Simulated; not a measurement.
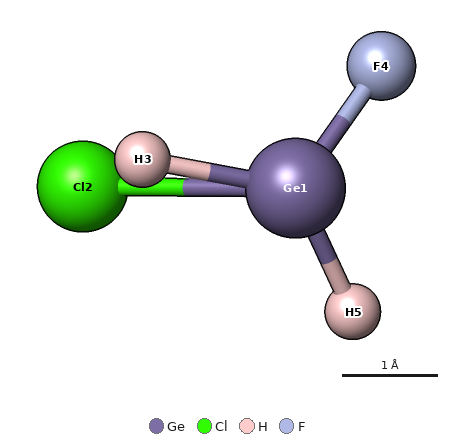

Fig. 1: The input geometry (ball-and-stick view, seen on its broad side; atoms are numbered from 1 in the order of the input). Sticks mark near contacts. Bond lengths as drawn: Cl–Ge 2.55 Å, F–Ge 1.76 Å and Ge–H 1.57 to 1.67 Å.

Molecular dynamics of GeH$_{2}$ClF (part 1 of 3)

- system: GeH$_{2}$ClF
- method: RKS PBE-D4/def2-SVP

It belongs to a series of runs on one base structure; here: dynamics from the highest image of the converged band. Figures and captions count atoms from 1; the log counts them from 0 in places.

**What the program printed**
```
Engine: dft, aarch64-unknown-linux-gnu
Functional definition: PBE
  parameter kappa = 0.804
  parameter beta = 0.06672455060314922
  exchange = pbe_x(kappa = kappa, mu = beta*pi^2/3)
  correlation = pbe_c(beta = beta)
810 factors; their error is unknown
mean field evaluation 1: about -71758.3275 eV, gradient 3.9e1 eV
mean field evaluation 2: about -71735.6575 eV, gradient 1.2e2 eV
mean field evaluation 4: about -71760.2115 eV, gradient 1.2e1 eV
mean field evaluation 8: about -71760.6605 eV, gradient 1.5e-1 eV
mean field evaluation 16: about -71760.6040 eV, gradient 3.6e-5 eV
mean field -71760.60399291 eV, -2637.1535556552 hartree, gradient 3.6e-5 eV, S^2 0.000000; 0 other end points of the search recorded, 0 dependent functions left out
the calculation of the forces begins
reference -71760.60402060 eV, -2637.1535566727 hartree; 30, 30 occupied and 44, 44 virtual orbitals, 810 factors
md step     0: t =     0.00 fs  T =   100.0 K  F+E_penalty+E_count = -71760.69104064 eV  E_kin = 0.038778 eV  conserved = -71760.65226264 eV  (26 SCF iters)
these checks for a lower state are left out or cut short: starts, cluster_reference, orbital_swaps, neighbouring_geometries, increment
810 factors; their error is unknown
mean field -71760.60375764 eV, -2637.1535470091 hartree, gradient 2.1e-5 eV, S^2 0.000000; 0 other end points of the search recorded, 0 dependent functions left out
the calculation of the forces begins
reference -71760.60378533 eV, -2637.1535480268 hartree; 30, 30 occupied and 44, 44 virtual orbitals, 810 factors
md step     1: t =     0.50 fs  T =    99.3 K  F+E_penalty+E_count = -71760.69078422 eV  E_kin = 0.038523 eV  conserved = -71760.65226122 eV  (29 SCF iters)
[... from here on the SCF iterations and repeated set-up lines of each step are left out, up to the last step ...]
md step     2: t =     1.00 fs  T =    97.7 K  F+E_penalty+E_count = -71760.69012460 eV  E_kin = 0.037867 eV  conserved = -71760.65225726 eV  (29 SCF iters)
md step     3: t =     1.50 fs  T =    95.1 K  F+E_penalty+E_count = -71760.68912499 eV  E_kin = 0.036874 eV  conserved = -71760.65225075 eV  (29 SCF iters)
md step     4: t =     2.00 fs  T =    91.9 K  F+E_penalty+E_count = -71760.68788238 eV  E_kin = 0.035639 eV  conserved = -71760.65224345 eV  (29 SCF iters)
md step     5: t =     2.50 fs  T =    88.4 K  F+E_penalty+E_count = -71760.68651310 eV  E_kin = 0.034277 eV  conserved = -71760.65223566 eV  (29 SCF iters)
md step     6: t =     3.00 fs  T =    84.9 K  F+E_penalty+E_count = -71760.68514183 eV  E_kin = 0.032914 eV  conserved = -71760.65222820 eV  (29 SCF iters)
md step     7: t =     3.50 fs  T =    81.7 K  F+E_penalty+E_count = -71760.68388788 eV  E_kin = 0.031666 eV  conserved = -71760.65222189 eV  (28 SCF iters)
md step     8: t =     4.00 fs  T =    79.0 K  F+E_penalty+E_count = -71760.68285296 eV  E_kin = 0.030636 eV  conserved = -71760.65221723 eV  (29 SCF iters)
md step     9: t =     4.50 fs  T =    77.1 K  F+E_penalty+E_count = -71760.68211156 eV  E_kin = 0.029897 eV  conserved = -71760.65221437 eV  (29 SCF iters)
md step    10: t =     5.00 fs  T =    76.1 K  F+E_penalty+E_count = -71760.68170551 eV  E_kin = 0.029491 eV  conserved = -71760.65221401 eV  (29 SCF iters)
md step    11: t =     5.50 fs  T =    75.9 K  F+E_penalty+E_count = -71760.68163999 eV  E_kin = 0.029424 eV  conserved = -71760.65221580 eV  (29 SCF iters)
md step    12: t =     6.00 fs  T =    76.5 K  F+E_penalty+E_count = -71760.68188632 eV  E_kin = 0.029667 eV  conserved = -71760.65221936 eV  (29 SCF iters)
md step    13: t =     6.50 fs  T =    77.8 K  F+E_penalty+E_count = -71760.68238792 eV  E_kin = 0.030164 eV  conserved = -71760.65222406 eV  (29 SCF iters)
md step    14: t =     7.00 fs  T =    79.5 K  F+E_penalty+E_count = -71760.68307031 eV  E_kin = 0.030841 eV  conserved = -71760.65222909 eV  (28 SCF iters)
md step    15: t =     7.50 fs  T =    81.5 K  F+E_penalty+E_count = -71760.68385435 eV  E_kin = 0.031621 eV  conserved = -71760.65223351 eV  (28 SCF iters)
md step    16: t =     8.00 fs  T =    83.6 K  F+E_penalty+E_count = -71760.68467139 eV  E_kin = 0.032435 eV  conserved = -71760.65223635 eV  (28 SCF iters)
md step    17: t =     8.50 fs  T =    85.7 K  F+E_penalty+E_count = -71760.68547858 eV  E_kin = 0.033242 eV  conserved = -71760.65223674 eV  (29 SCF iters)
md step    18: t =     9.00 fs  T =    87.8 K  F+E_penalty+E_count = -71760.68627247 eV  E_kin = 0.034038 eV  conserved = -71760.65223406 eV  (27 SCF iters)
md step    19: t =     9.50 fs  T =    89.9 K  F+E_penalty+E_count = -71760.68709854 eV  E_kin = 0.034871 eV  conserved = -71760.65222789 eV  (28 SCF iters)
md step    20: t =    10.00 fs  T =    92.4 K  F+E_penalty+E_count = -71760.68805582 eV  E_kin = 0.035837 eV  conserved = -71760.65221872 eV  (29 SCF iters)
md step    21: t =    10.50 fs  T =    95.6 K  F+E_penalty+E_count = -71760.68929299 eV  E_kin = 0.037086 eV  conserved = -71760.65220707 eV  (29 SCF iters)
md step    22: t =    11.00 fs  T =   100.1 K  F+E_penalty+E_count = -71760.69099864 eV  E_kin = 0.038805 eV  conserved = -71760.65219394 eV  (29 SCF iters)
md step    23: t =    11.50 fs  T =   106.3 K  F+E_penalty+E_count = -71760.69338487 eV  E_kin = 0.041205 eV  conserved = -71760.65218033 eV  (28 SCF iters)
md step    24: t =    12.00 fs  T =   114.8 K  F+E_penalty+E_count = -71760.69666831 eV  E_kin = 0.044500 eV  conserved = -71760.65216789 eV  (27 SCF iters)
md step    25: t =    12.50 fs  T =   126.1 K  F+E_penalty+E_count = -71760.70104908 eV  E_kin = 0.048892 eV  conserved = -71760.65215751 eV  (25 SCF iters)
md step    26: t =    13.00 fs  T =   140.7 K  F+E_penalty+E_count = -71760.70669534 eV  E_kin = 0.054546 eV  conserved = -71760.65214980 eV  (26 SCF iters)
md step    27: t =    13.50 fs  T =   158.8 K  F+E_penalty+E_count = -71760.71373261 eV  E_kin = 0.061589 eV  conserved = -71760.65214349 eV  (26 SCF iters)
md step    28: t =    14.00 fs  T =   180.8 K  F+E_penalty+E_count = -71760.72224881 eV  E_kin = 0.070108 eV  conserved = -71760.65214054 eV  (26 SCF iters)
md step    29: t =    14.50 fs  T =   206.7 K  F+E_penalty+E_count = -71760.73229583 eV  E_kin = 0.080157 eV  conserved = -71760.65213863 eV  (26 SCF iters)
md step    30: t =    15.00 fs  T =   236.7 K  F+E_penalty+E_count = -71760.74391141 eV  E_kin = 0.091775 eV  conserved = -71760.65213642 eV  (26 SCF iters)
md step    31: t =    15.50 fs  T =   270.8 K  F+E_penalty+E_count = -71760.75713943 eV  E_kin = 0.105007 eV  conserved = -71760.65213243 eV  (25 SCF iters)
md step    32: t =    16.00 fs  T =   309.3 K  F+E_penalty+E_count = -71760.77205259 eV  E_kin = 0.119927 eV  conserved = -71760.65212544 eV  (25 SCF iters)
md step    33: t =    16.50 fs  T =   352.4 K  F+E_penalty+E_count = -71760.78877240 eV  E_kin = 0.136658 eV  conserved = -71760.65211447 eV  (26 SCF iters)
md step    34: t =    17.00 fs  T =   400.7 K  F+E_penalty+E_count = -71760.80748407 eV  E_kin = 0.155385 eV  conserved = -71760.65209916 eV  (25 SCF iters)
md step    35: t =    17.50 fs  T =   454.8 K  F+E_penalty+E_count = -71760.82844394 eV  E_kin = 0.176364 eV  conserved = -71760.65207977 eV  (26 SCF iters)
md step    36: t =    18.00 fs  T =   515.6 K  F+E_penalty+E_count = -71760.85197797 eV  E_kin = 0.199922 eV  conserved = -71760.65205646 eV  (27 SCF iters)
md step    37: t =    18.50 fs  T =   583.9 K  F+E_penalty+E_count = -71760.87847414 eV  E_kin = 0.226444 eV  conserved = -71760.65203049 eV  (27 SCF iters, 3 dispersion substeps)
md step    38: t =    19.00 fs  T =   661.1 K  F+E_penalty+E_count = -71760.90836499 eV  E_kin = 0.256361 eV  conserved = -71760.65200388 eV  (27 SCF iters, 3 dispersion substeps)
md step    39: t =    19.50 fs  T =   748.2 K  F+E_penalty+E_count = -71760.94210233 eV  E_kin = 0.290124 eV  conserved = -71760.65197860 eV  (27 SCF iters, 3 dispersion substeps)
md step    40: t =    20.00 fs  T =   846.3 K  F+E_penalty+E_count = -71760.98012576 eV  E_kin = 0.328168 eV  conserved = -71760.65195733 eV  (26 SCF iters, 3 dispersion substeps)
md step    41: t =    20.50 fs  T =   956.4 K  F+E_penalty+E_count = -71761.02282339 eV  E_kin = 0.370880 eV  conserved = -71760.65194337 eV  (24 SCF iters, 3 dispersion substeps)
md step    42: t =    21.00 fs  T =  1079.3 K  F+E_penalty+E_count = -71761.07048696 eV  E_kin = 0.418547 eV  conserved = -71760.65194016 eV  (24 SCF iters, 3 dispersion substeps)
md step    43: t =    21.50 fs  T =  1215.4 K  F+E_penalty+E_count = -71761.12326527 eV  E_kin = 0.471314 eV  conserved = -71760.65195104 eV  (25 SCF iters, 3 dispersion substeps)
md step    44: t =    22.00 fs  T =  1364.5 K  F+E_penalty+E_count = -71761.18111986 eV  E_kin = 0.529141 eV  conserved = -71760.65197914 eV  (24 SCF iters, 3 dispersion substeps)
md step    45: t =    22.50 fs  T =  1526.0 K  F+E_penalty+E_count = -71761.24378519 eV  E_kin = 0.591758 eV  conserved = -71760.65202691 eV  (24 SCF iters, 3 dispersion substeps)
md step    46: t =    23.00 fs  T =  1698.5 K  F+E_penalty+E_count = -71761.31073708 eV  E_kin = 0.658641 eV  conserved = -71760.65209653 eV  (24 SCF iters, 3 dispersion substeps)
md step    47: t =    23.50 fs  T =  1879.9 K  F+E_penalty+E_count = -71761.38117344 eV  E_kin = 0.728986 eV  conserved = -71760.65218758 eV  (24 SCF iters, 3 dispersion substeps)
md step    48: t =    24.00 fs  T =  2067.5 K  F+E_penalty+E_count = -71761.45402435 eV  E_kin = 0.801727 eV  conserved = -71760.65229737 eV  (24 SCF iters, 3 dispersion substeps)
md step    49: t =    24.50 fs  T =  2257.9 K  F+E_penalty+E_count = -71761.52799190 eV  E_kin = 0.875571 eV  conserved = -71760.65242041 eV  (24 SCF iters, 3 dispersion substeps)
md step    50: t =    25.00 fs  T =  2447.4 K  F+E_penalty+E_count = -71761.60161642 eV  E_kin = 0.949064 eV  conserved = -71760.65255194 eV  (24 SCF iters, 3 dispersion substeps)
md step    51: t =    25.50 fs  T =  2632.1 K  F+E_penalty+E_count = -71761.67335204 eV  E_kin = 1.020668 eV  conserved = -71760.65268405 eV  (24 SCF iters, 3 dispersion substeps)
md step    52: t =    26.00 fs  T =  2807.9 K  F+E_penalty+E_count = -71761.74166504 eV  E_kin = 1.088856 eV  conserved = -71760.65280929 eV  (23 SCF iters, 3 dispersion substeps)
md step    53: t =    26.50 fs  T =  2971.3 K  F+E_penalty+E_count = -71761.80512953 eV  E_kin = 1.152207 eV  conserved = -71760.65292214 eV  (24 SCF iters, 3 dispersion substeps)
md step    54: t =    27.00 fs  T =  3119.0 K  F+E_penalty+E_count = -71761.86249783 eV  E_kin = 1.209479 eV  conserved = -71760.65301907 eV  (24 SCF iters, 3 dispersion substeps)
md step    55: t =    27.50 fs  T =  3248.4 K  F+E_penalty+E_count = -71761.91274579 eV  E_kin = 1.259648 eV  conserved = -71760.65309818 eV  (24 SCF iters, 3 dispersion substeps)
md step    56: t =    28.00 fs  T =  3357.4 K  F+E_penalty+E_count = -71761.95509817 eV  E_kin = 1.301942 eV  conserved = -71760.65315662 eV  (24 SCF iters, 3 dispersion substeps)
md step    57: t =    28.50 fs  T =  3444.8 K  F+E_penalty+E_count = -71761.98903856 eV  E_kin = 1.335842 eV  conserved = -71760.65319691 eV  (24 SCF iters, 3 dispersion substeps)
md step    58: t =    29.00 fs  T =  3509.9 K  F+E_penalty+E_count = -71762.01428998 eV  E_kin = 1.361071 eV  conserved = -71760.65321865 eV  (24 SCF iters, 3 dispersion substeps)
md step    59: t =    29.50 fs  T =  3552.5 K  F+E_penalty+E_count = -71762.03080886 eV  E_kin = 1.377586 eV  conserved = -71760.65322304 eV  (24 SCF iters, 3 dispersion substeps)
md step    60: t =    30.00 fs  T =  3573.1 K  F+E_penalty+E_count = -71762.03877087 eV  E_kin = 1.385559 eV  conserved = -71760.65321148 eV  (24 SCF iters, 3 dispersion substeps)
md step    61: t =    30.50 fs  T =  3572.6 K  F+E_penalty+E_count = -71762.03855297 eV  E_kin = 1.385367 eV  conserved = -71760.65318555 eV  (24 SCF iters, 3 dispersion substeps)
md step    62: t =    31.00 fs  T =  3552.4 K  F+E_penalty+E_count = -71762.03071339 eV  E_kin = 1.377566 eV  conserved = -71760.65314700 eV  (25 SCF iters, 3 dispersion substeps)
md step    63: t =    31.50 fs  T =  3514.5 K  F+E_penalty+E_count = -71762.01596671 eV  E_kin = 1.362868 eV  conserved = -71760.65309831 eV  (24 SCF iters, 3 dispersion substeps)
md step    64: t =    32.00 fs  T =  3461.0 K  F+E_penalty+E_count = -71761.99514991 eV  E_kin = 1.342108 eV  conserved = -71760.65304240 eV  (24 SCF iters, 3 dispersion substeps)
md step    65: t =    32.50 fs  T =  3394.2 K  F+E_penalty+E_count = -71761.96918408 eV  E_kin = 1.316202 eV  conserved = -71760.65298191 eV  (24 SCF iters, 3 dispersion substeps)
md step    66: t =    33.00 fs  T =  3316.6 K  F+E_penalty+E_count = -71761.93903309 eV  E_kin = 1.286113 eV  conserved = -71760.65292014 eV  (24 SCF iters, 3 dispersion substeps)
md step    67: t =    33.50 fs  T =  3230.7 K  F+E_penalty+E_count = -71761.90565865 eV  E_kin = 1.252799 eV  conserved = -71760.65285936 eV  (24 SCF iters, 3 dispersion substeps)
md step    68: t =    34.00 fs  T =  3138.9 K  F+E_penalty+E_count = -71761.86998571 eV  E_kin = 1.217184 eV  conserved = -71760.65280177 eV  (24 SCF iters, 3 dispersion substeps)
md step    69: t =    34.50 fs  T =  3043.3 K  F+E_penalty+E_count = -71761.83287306 eV  E_kin = 1.180124 eV  conserved = -71760.65274868 eV  (24 SCF iters, 3 dispersion substeps)
md step    70: t =    35.00 fs  T =  2946.0 K  F+E_penalty+E_count = -71761.79509369 eV  E_kin = 1.142393 eV  conserved = -71760.65270058 eV  (26 SCF iters, 3 dispersion substeps)
md step    71: t =    35.50 fs  T =  2848.7 K  F+E_penalty+E_count = -71761.75732883 eV  E_kin = 1.104671 eV  conserved = -71760.65265766 eV  (25 SCF iters, 3 dispersion substeps)
md step    72: t =    36.00 fs  T =  2753.0 K  F+E_penalty+E_count = -71761.72017055 eV  E_kin = 1.067552 eV  conserved = -71760.65261903 eV  (26 SCF iters, 3 dispersion substeps)
md step    73: t =    36.50 fs  T =  2660.1 K  F+E_penalty+E_count = -71761.68413404 eV  E_kin = 1.031550 eV  conserved = -71760.65258384 eV  (26 SCF iters, 3 dispersion substeps)
md step    74: t =    37.00 fs  T =  2571.4 K  F+E_penalty+E_count = -71761.64967723 eV  E_kin = 0.997127 eV  conserved = -71760.65255041 eV  (26 SCF iters, 3 dispersion substeps)
md step    75: t =    37.50 fs  T =  2487.8 K  F+E_penalty+E_count = -71761.61722829 eV  E_kin = 0.964711 eV  conserved = -71760.65251745 eV  (26 SCF iters, 3 dispersion substeps)
md step    76: t =    38.00 fs  T =  2410.5 K  F+E_penalty+E_count = -71761.58721166 eV  E_kin = 0.934729 eV  conserved = -71760.65248310 eV  (26 SCF iters, 3 dispersion substeps)
md step    77: t =    38.50 fs  T =  2340.6 K  F+E_penalty+E_count = -71761.56007735 eV  E_kin = 0.907631 eV  conserved = -71760.65244592 eV  (26 SCF iters, 3 dispersion substeps)
md step    78: t =    39.00 fs  T =  2279.5 K  F+E_penalty+E_count = -71761.53633063 eV  E_kin = 0.883927 eV  conserved = -71760.65240402 eV  (26 SCF iters, 3 dispersion substeps)
md step    79: t =    39.50 fs  T =  2228.6 K  F+E_penalty+E_count = -71761.51656264 eV  E_kin = 0.864207 eV  conserved = -71760.65235579 eV  (26 SCF iters, 3 dispersion substeps)
md step    80: t =    40.00 fs  T =  2189.8 K  F+E_penalty+E_count = -71761.50147393 eV  E_kin = 0.849174 eV  conserved = -71760.65229972 eV  (26 SCF iters, 3 dispersion substeps)
md step    81: t =    40.50 fs  T =  2165.3 K  F+E_penalty+E_count = -71761.49188858 eV  E_kin = 0.839649 eV  conserved = -71760.65223919 eV  (26 SCF iters, 3 dispersion substeps)
md step    82: t =    41.00 fs  T =  2157.3 K  F+E_penalty+E_count = -71761.48873232 eV  E_kin = 0.836556 eV  conserved = -71760.65217606 eV  (25 SCF iters, 3 dispersion substeps)
md step    83: t =    41.50 fs  T =  2168.4 K  F+E_penalty+E_count = -71761.49298643 eV  E_kin = 0.840870 eV  conserved = -71760.65211686 eV  (25 SCF iters, 3 dispersion substeps)
md step    84: t =    42.00 fs  T =  2201.0 K  F+E_penalty+E_count = -71761.50558667 eV  E_kin = 0.853516 eV  conserved = -71760.65207071 eV  (26 SCF iters, 3 dispersion substeps)
md step    85: t =    42.50 fs  T =  2257.0 K  F+E_penalty+E_count = -71761.52727556 eV  E_kin = 0.875226 eV  conserved = -71760.65204920 eV  (26 SCF iters, 3 dispersion substeps)
md step    86: t =    43.00 fs  T =  2337.3 K  F+E_penalty+E_count = -71761.55841792 eV  E_kin = 0.906354 eV  conserved = -71760.65206429 eV  (24 SCF iters, 3 dispersion substeps)
md step    87: t =    43.50 fs  T =  2441.3 K  F+E_penalty+E_count = -71761.59881037 eV  E_kin = 0.946684 eV  conserved = -71760.65212603 eV  (24 SCF iters, 3 dispersion substeps)
md step    88: t =    44.00 fs  T =  2566.6 K  F+E_penalty+E_count = -71761.64752829 eV  E_kin = 0.995289 eV  conserved = -71760.65223898 eV  (24 SCF iters, 3 dispersion substeps)
md step    89: t =    44.50 fs  T =  2708.9 K  F+E_penalty+E_count = -71761.70285910 eV  E_kin = 1.050461 eV  conserved = -71760.65239825 eV  (24 SCF iters, 3 dispersion substeps)
md step    90: t =    45.00 fs  T =  2861.9 K  F+E_penalty+E_count = -71761.76236445 eV  E_kin = 1.109771 eV  conserved = -71760.65259300 eV  (24 SCF iters, 3 dispersion substeps)
md step    91: t =    45.50 fs  T =  3017.8 K  F+E_penalty+E_count = -71761.82306385 eV  E_kin = 1.170260 eV  conserved = -71760.65280350 eV  (24 SCF iters, 3 dispersion substeps)
md step    92: t =    46.00 fs  T =  3168.6 K  F+E_penalty+E_count = -71761.88173108 eV  E_kin = 1.228724 eV  conserved = -71760.65300733 eV  (24 SCF iters, 3 dispersion substeps)
md step    93: t =    46.50 fs  T =  3306.1 K  F+E_penalty+E_count = -71761.93524112 eV  E_kin = 1.282057 eV  conserved = -71760.65318405 eV  (24 SCF iters, 3 dispersion substeps)
md step    94: t =    47.00 fs  T =  3423.5 K  F+E_penalty+E_count = -71761.98089850 eV  E_kin = 1.327581 eV  conserved = -71760.65331738 eV  (24 SCF iters, 3 dispersion substeps)
md step    95: t =    47.50 fs  T =  3515.6 K  F+E_penalty+E_count = -71762.01668667 eV  E_kin = 1.363287 eV  conserved = -71760.65339959 eV  (24 SCF iters, 3 dispersion substeps)
```

Cost: the PBE-D4/def2-SVP dynamics run behind this (5 atoms in its input) took 4.9 min of wall time on one thread of Arm Neoverse V1, with a peak memory of 0.12 GiB. Launch command: `dft run input.yaml --threads 1 --pin off --max-ram 2048MiB --backend cpu --events-out ev --progress --plain --runs-dir out`. The host was shared, and the program was a development build.
